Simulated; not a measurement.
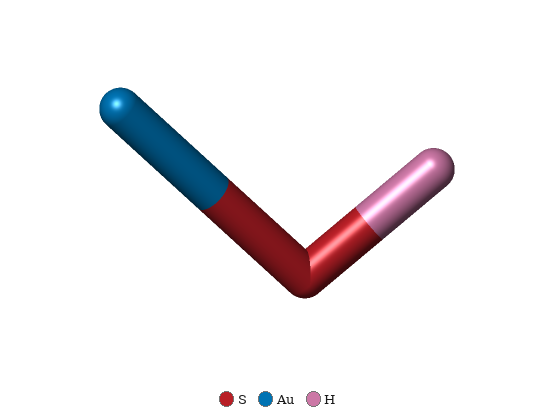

The picture shows the input geometry.

The calculation was set up as follows.

```yaml
crystal:
  periodic: [false, false, false]
  atoms:
    - {symbol: S, position_ang: [-0.450108, -0.649202, -0.328536]}
    - {symbol: Au, position_ang: [1.393295, -0.008949, 0.766299]}
    - {symbol: H, position_ang: [-0.954087, 0.593351, -0.451063]}
basis:
  gaussian: {orbitals: def2-SVP}
hamiltonian: {xc: {name: revPBE}}
md: {timestep: 0.5 fs, n_steps: 50, ensemble: nve, temperature: 500, initial_velocities: maxwell_boltzmann, seed: 185}
```

It was started with:

```sh
dft run in.yaml --threads 2 --pin off --events-out ev --progress --plain --max-ram 32768MiB --backend cpu
```

What the program printed (its end):

```
mean field -14542.36553202 eV, -534.4220761325 hartree, gradient 9.3e-6 eV, S^2 0.000000; 0 other end points of the search recorded, 0 dependent functions left out
the calculation of the forces begins
reference -14542.36557170 eV, -534.4220775907 hartree; 18, 18 occupied and 37, 37 virtual orbitals, 583 factors
583 factors; their error is unknown
mean field -14542.36553202 eV, -534.4220761325 hartree, gradient 9.2e-6 eV, S^2 0.000000; 1 other end points of the search recorded, 0 dependent functions left out
the calculation of the forces begins
reference -14542.36557170 eV, -534.4220775907 hartree; 18, 18 occupied and 37, 37 virtual orbitals, 583 factors
md step    50: t =    25.00 fs  T =   492.7 K  F+E_penalty+E_count = -14542.36553202 eV  E_kin = 0.063683 eV  conserved = -14542.30184873 eV  (28 SCF iters)
Total energy: -14542.36557170 eV, -534.4220775907 hartree
Atom 0 at    -0.514194    -0.670401    -0.366466 Å, force     0.635608    -0.456870     0.292990 eV/Å
Atom 1 at     1.403890    -0.005438     0.772570 Å, force    -0.377095    -0.150141    -0.226355 eV/Å
Atom 2 at    -0.986054     0.581576    -0.470133 Å, force    -0.258513     0.607011    -0.066635 eV/Å
Dipole moment:     0.242250     0.263545     0.166252 e Å
```

The calculation finished and met its thresholds.

The calculation behind this (3 atoms in its input) took 50 s on 2 threads (processor not recorded). The program was a development build.
